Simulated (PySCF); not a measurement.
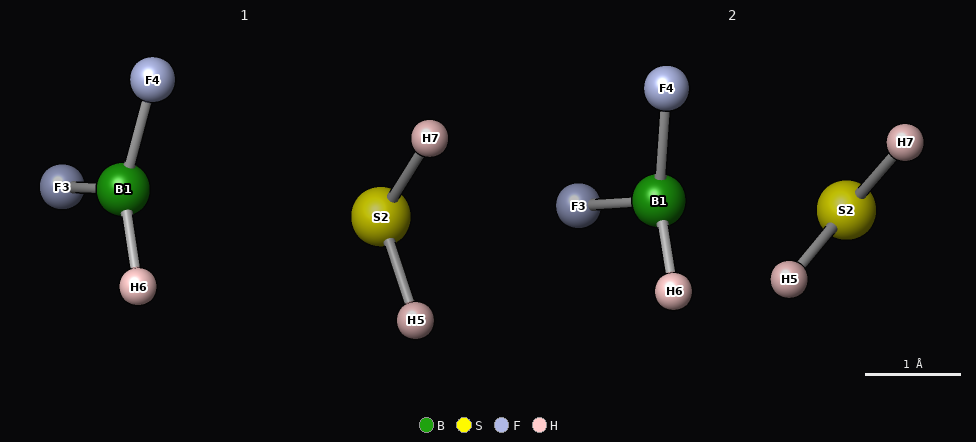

Two geometries of BH$_{3}$SF$_{2}$ (started from a transition state, displaced along its imaginary mode), drawn at one scale. One is the start of a relaxation, the other its converged end. Style: ball-and-stick. Shown at a tilt.

These are results of PySCF, RKS PBE0-D4/def2-TZVP, density fitting, not measurements. 

### Which one is relaxed?

Structure 1 is the relaxed one. H5 moves most after the best rigid fit: 1.30 Å. Largest moves by element: H 1.30 Å, B 0.53 Å, F 0.36 Å, S 0.25 Å. Among the contacts that change: B1–H5 1.610 → 3.411 Å, B1–S2 2.224 → 2.982 Å, S2–H5 1.280 → 1.342 Å, B1–H6 1.140 → 1.191 Å. Among the angles between lasting bonds that change: F4–B1–H6 116.6° → 120.7°, F3–B1–H6 117.6° → 120.9°. Over 22 geometry steps the energy falls by 1.053 eV. The run took 99 s on 4 threads of Intel Xeon 6975P-C, with other jobs on the host.
